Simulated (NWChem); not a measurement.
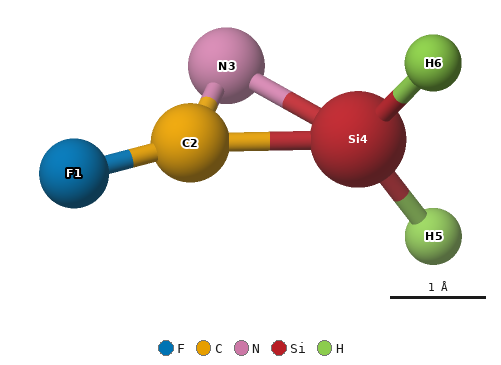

Figure 1. The structure as given in the input (ball-and-stick view, seen at a tilt; atoms are numbered from 1 in the order of the input).

# Energy and gradient calculation of CH2FNSi (part 1 of 2)

- system: CH2FNSi
- method: HF/6-311+G**, RHF (NWChem 7.3.0)

The geometry comes from this level: PBE0-D4/def2-TZVP.

Input file:
```
start ch2fnsi
memory 2200 mb

geometry units bohr noautosym nocenter noautoz
  F    2.68926925  -3.03924653   1.60910180
  C    0.96942950  -1.54088268   0.63041264
  N   -1.17937807  -2.09929675  -0.23527090
  Si  -0.53743811   1.23701472  -0.44200694
  H    0.00321253   2.34968546  -2.94324844
  H   -1.86572660   2.97197228   1.29370650
end

basis "ao basis" spherical bse
  * library 6-311+G**
end

scf
  thresh 1e-08
  maxiter 80
end

task scf gradient
```

Run on 1 thread of Intel Xeon @ 2.50GHz (Skylake/Cascade Lake), 16 GiB of memory available, shared host.

Run as:
```bash
nwchem ch2fnsi.nw > ch2fnsi.out
```

Output:
```
Northwest Computational Chemistry Package (NWChem) 7.3.0
             --------------------------------------------------------

           Job information
           ---------------

    nwchem branch   = 7.3.0
    use scalapack   = T
    input           = ch2fnsi.nw
    prefix          = ch2fnsi.
    data base       = ./ch2fnsi.db
    status          = startup
    nproc           =        1

           Memory information
           ------------------

    heap     =     72089596 doubles =      550.0 Mbytes
    stack    =     72089601 doubles =      550.0 Mbytes
    global   =    144179200 doubles =     1100.0 Mbytes (distinct from heap & stack)
    total    =    288358397 doubles =     2200.0 Mbytes
    verify   = yes
    hardfail = no

           Directory information
           ---------------------

  0 permanent = .
  0 scratch   = .

                                NWChem Input Module
                                -------------------

                             Geometry "geometry" -> ""
                             -------------------------

 Output coordinates in a.u. (scale by  1.000000000 to convert to a.u.)

  No.       Tag          Charge          X              Y              Z
 ---- ---------------- ---------- -------------- -------------- --------------
    1 F                    9.0000     2.68926925    -3.03924653     1.60910180
    2 C                    6.0000     0.96942950    -1.54088268     0.63041264
    3 N                    7.0000    -1.17937807    -2.09929675    -0.23527090
    4 Si                  14.0000    -0.53743811     1.23701472    -0.44200694
    5 H                    1.0000     0.00321253     2.34968546    -2.94324844
    6 H                    1.0000    -1.86572660     2.97197228     1.29370650

      Atomic Mass
      -----------

      F                 18.998400
      C                 12.000000
      N                 14.003070
      Si                27.976930
      H                  1.007825

 Effective nuclear repulsion energy (a.u.)     147.1545594348

            Nuclear Dipole moment (a.u.)
            ----------------------------
        X                 Y               Z
 ---------------- ---------------- ----------------
    12.3777061500   -28.6537282800     8.7798566400

            XYZ format geometry
            -------------------
     6
 geometry
 F                     1.42310010    -1.60830012     0.85150006
 C                     0.51300004    -0.81540006     0.33360003
 N                    -0.62410004    -1.11090008    -0.12450001
 Si                   -0.28440002     0.65460005    -0.23390002
 H                     0.00170000     1.24340009    -1.55750011
 H                    -0.98730007     1.57270012     0.68460005

 ==============================================================================
                                internuclear distances
 ------------------------------------------------------------------------------
       center one      |      center two      | atomic units |       a.u.
 ------------------------------------------------------------------------------
    2 C                |   1 F                |     2.48209  |     2.48209
    3 N                |   2 C                |     2.38298  |     2.38298
    4 Si               |   2 C                |     3.33728  |     3.33728
    4 Si               |   3 N                |     3.40379  |     3.40379
    5 H                |   4 Si               |     2.79044  |     2.79044
    6 H                |   4 Si               |     2.79054  |     2.79054
 ------------------------------------------------------------------------------
                         number of included internuclear distances:          6
 ==============================================================================

 ==============================================================================
                                 internuclear angles
 ------------------------------------------------------------------------------
        center 1       |       center 2       |       center 3       |  degrees
 ------------------------------------------------------------------------------
    1 F                |   2 C                |   3 N                |   128.80
    1 F                |   2 C                |   4 Si               |   160.40
    3 N                |   2 C                |   4 Si               |    70.80
    3 N                |   2 C                |   4 Si               |    70.80
    4 Si               |   2 C                |   3 N                |    70.80
    2 C                |   4 Si               |   5 H                |   122.17
    2 C                |   4 Si               |   6 H                |   122.18
    3 N                |   4 Si               |   5 H                |   118.80
    3 N                |   4 Si               |   6 H                |   118.81
    5 H                |   4 Si               |   6 H                |   113.69
 ------------------------------------------------------------------------------
                            number of included internuclear angles:         10
 ==============================================================================

 Summary of "ao basis" -> "" (spherical)
 ------------------------------------------------------------------------------
       Tag                 Description            Shells   Functions and Types
 ---------------- ------------------------------  ------  ---------------------
 *                         6-311+G**                  on all atoms

                      Basis "ao basis" -> "ao basis" (spherical)
                      -----
  [basis functions not shown]

 Summary of "ao basis" -> "ao basis" (spherical)
 ------------------------------------------------------------------------------
       Tag                 Description            Shells   Functions and Types
 ---------------- ------------------------------  ------  ---------------------
 F                         6-311+G**                10       22   5s4p1d
 C                         6-311+G**                10       22   5s4p1d
 N                         6-311+G**                10       22   5s4p1d
 Si                        6-311+G**                14       30   7s6p1d
 H                         6-311+G**                 4        6   3s1p

                                 NWChem SCF Module
                                 -----------------

  ao basis        = "ao basis"
  functions       =   108
  atoms           =     6
  closed shells   =    19
  open shells     =     0
  charge          =   0.00
  wavefunction    = RHF
  input vectors   = atomic
  output vectors  = ./ch2fnsi.movecs
  use symmetry    = F
  symmetry adapt  = F

 Summary of "ao basis" -> "ao basis" (spherical)
 ------------------------------------------------------------------------------
       Tag                 Description            Shells   Functions and Types
 ---------------- ------------------------------  ------  ---------------------
 F                         6-311+G**                10       22   5s4p1d
 C                         6-311+G**                10       22   5s4p1d
 N                         6-311+G**                10       22   5s4p1d
 Si                        6-311+G**                14       30   7s6p1d
 H                         6-311+G**                 4        6   3s1p

 Forming initial guess at       0.1s

      Superposition of Atomic Density Guess
      -------------------------------------

 Sum of atomic energies:        -481.22133177

      Non-variational initial energy
      ------------------------------

 Total energy =    -482.840524
 1-e energy   =    -957.171101
 2-e energy   =     327.176018
 HOMO         =      -0.283053
 LUMO         =      -0.006185

 Starting SCF solution at       1.0s

 ----------------------------------------------
         Quadratically convergent ROHF

 Convergence threshold     :          1.000E-08
 Maximum no. of iterations :           80
 Final Fock-matrix accuracy:          1.000E-10
 ----------------------------------------------

              iter       energy          gnorm     gmax       time
             ----- ------------------- --------- --------- --------
                 1     -481.7513908090  1.16D+00  2.71D-01      3.1
                 2     -481.8282634900  3.61D-01  6.08D-02      7.1
                 3     -481.8417214219  1.55D-02  3.94D-03     13.8
                 4     -481.8417725885  1.17D-04  2.96D-05     23.6
                 5     -481.8417725911  1.15D-08  2.09D-09     41.3
                 6     -481.8417725911  4.41D-10  1.11D-10     47.5

       Final RHF  results
       ------------------

         Total SCF energy =   -481.841772591144
      One-electron energy =   -958.597068389683
      Two-electron energy =    329.600736363729
 Nuclear repulsion energy =    147.154559434810

        Time for solution =     46.6s

             Final eigenvalues
             -----------------

              1
    1  -68.8393
    2  -26.3359
    3  -15.5781
    4  -11.3667
    5   -6.1835
    6   -4.2913
    7   -4.2912
    8   -4.2896
    9   -1.6602
   10   -1.2636
   11   -0.8439
   12   -0.7742
   13   -0.7176
   14   -0.6908
   15   -0.6402
   16   -0.5518
   17   -0.5336
   18   -0.4525
   19   -0.3939
   20    0.0418
   21    0.0498
   22    0.0654
   23    0.0736
   24    0.1130
   25    0.1134
   26    0.1211
   27    0.1321
   28    0.1583
   29    0.1635

                       ROHF Final Molecular Orbital Analysis
                       -------------------------------------

 Vector   10  Occ=2.000000D+00  E=-1.263581D+00
              MO Center= -1.8D-01, -8.6D-01,  3.7D-02, r^2= 7.3D-01
   Bfn.  Coefficient  Atom+Function         Bfn.  Coefficient  Atom+Function
  ----- ------------  ---------------      ----- ------------  ---------------
    50      0.391446  3 N  s                 54      0.297373  3 N  s
    28      0.277388  2 C  s

 Vector   11  Occ=2.000000D+00  E=-8.439469D-01
              MO Center=  1.2D+00, -1.4D+00,  7.1D-01, r^2= 1.1D+00
   Bfn.  Coefficient  Atom+Function         Bfn.  Coefficient  Atom+Function
  ----- ------------  ---------------      ----- ------------  ---------------
    28      0.261743  2 C  s                 32      0.240426  2 C  s
     7     -0.234511  1 F  px                 8      0.230085  1 F  py
    10     -0.223708  1 F  s                  6     -0.183918  1 F  s
    54     -0.168752  3 N  s                 12      0.157663  1 F  py
    11     -0.156608  1 F  px                 3     -0.153065  1 F  px

 Vector   12  Occ=2.000000D+00  E=-7.741531D-01
              MO Center=  4.1D-01, -4.7D-01,  2.4D-01, r^2= 2.7D+00
   Bfn.  Coefficient  Atom+Function         Bfn.  Coefficient  Atom+Function
  ----- ------------  ---------------      ----- ------------  ---------------
    71      0.342369  4 Si s                 70     -0.192628  4 Si s
    30      0.186465  2 C  py                 8      0.173788  1 F  py
     7      0.169302  1 F  px                72      0.158041  4 Si s

 Vector   13  Occ=2.000000D+00  E=-7.176137D-01
              MO Center=  1.3D+00, -1.5D+00,  7.6D-01, r^2= 8.0D-01
   Bfn.  Coefficient  Atom+Function         Bfn.  Coefficient  Atom+Function
  ----- ------------  ---------------      ----- ------------  ---------------
     9      0.391338  1 F  pz                13      0.335390  1 F  pz
     5      0.255999  1 F  pz                 7     -0.172619  1 F  px

 Vector   14  Occ=2.000000D+00  E=-6.907615D-01
              MO Center=  5.7D-01, -4.1D-01,  3.0D-01, r^2= 4.0D+00
   Bfn.  Coefficient  Atom+Function         Bfn.  Coefficient  Atom+Function
  ----- ------------  ---------------      ----- ------------  ---------------
    71     -0.286374  4 Si s                  8      0.265888  1 F  py
    12      0.230880  1 F  py                 7      0.219671  1 F  px
    11      0.188584  1 F  px                72     -0.188862  4 Si s
     4      0.174360  1 F  py                70      0.162918  4 Si s

 Vector   15  Occ=2.000000D+00  E=-6.401981D-01
              MO Center= -4.3D-01, -6.9D-01, -1.0D-01, r^2= 2.2D+00
   Bfn.  Coefficient  Atom+Function         Bfn.  Coefficient  Atom+Function
  ----- ------------  ---------------      ----- ------------  ---------------
    54      0.418888  3 N  s                 32     -0.268448  2 C  s
    50      0.258034  3 N  s                 28     -0.213566  2 C  s
    51     -0.206744  3 N  px

 Vector   16  Occ=2.000000D+00  E=-5.518227D-01
              MO Center= -3.0D-01,  6.0D-01, -2.3D-01, r^2= 2.9D+00
   Bfn.  Coefficient  Atom+Function         Bfn.  Coefficient  Atom+Function
  ----- ------------  ---------------      ----- ------------  ---------------
    84      0.248339  4 Si pz                98     -0.212544  5 H  s
   104      0.212528  6 H  s

 Vector   17  Occ=2.000000D+00  E=-5.336151D-01
              MO Center= -1.6D-01, -4.0D-01, -2.4D-02, r^2= 2.7D+00
   Bfn.  Coefficient  Atom+Function         Bfn.  Coefficient  Atom+Function
  ----- ------------  ---------------      ----- ------------  ---------------
    83      0.240167  4 Si py                51      0.183764  3 N  px
    52     -0.181425  3 N  py                36      0.164108  2 C  s
    56     -0.150732  3 N  py

 Vector   18  Occ=2.000000D+00  E=-4.524883D-01
              MO Center= -1.9D-01, -3.6D-01, -4.4D-02, r^2= 2.8D+00
   Bfn.  Coefficient  Atom+Function         Bfn.  Coefficient  Atom+Function
  ----- ------------  ---------------      ----- ------------  ---------------
    53      0.241112  3 N  pz                57      0.233388  3 N  pz
    31      0.196553  2 C  pz                35      0.171666  2 C  pz
    98      0.165407  5 H  s                104     -0.165405  6 H  s
    99      0.150557  5 H  s                105     -0.150556  6 H  s

 Vector   19  Occ=2.000000D+00  E=-3.939027D-01
              MO Center= -6.4D-02, -6.6D-01,  5.7D-02, r^2= 2.2D+00
   Bfn.  Coefficient  Atom+Function         Bfn.  Coefficient  Atom+Function
  ----- ------------  ---------------      ----- ------------  ---------------
    32      0.317922  2 C  s                 52     -0.285264  3 N  py
    56     -0.277849  3 N  py                82      0.217225  4 Si px
    30      0.173219  2 C  py                48     -0.173751  3 N  py
```

Cost: the NWChem run behind this (6 atoms in its input) needed 74 s of wall time on one thread of Intel Xeon Platinum 8259CL (Skylake/Cascade Lake). The machine was shared with other jobs, which can slow a run.
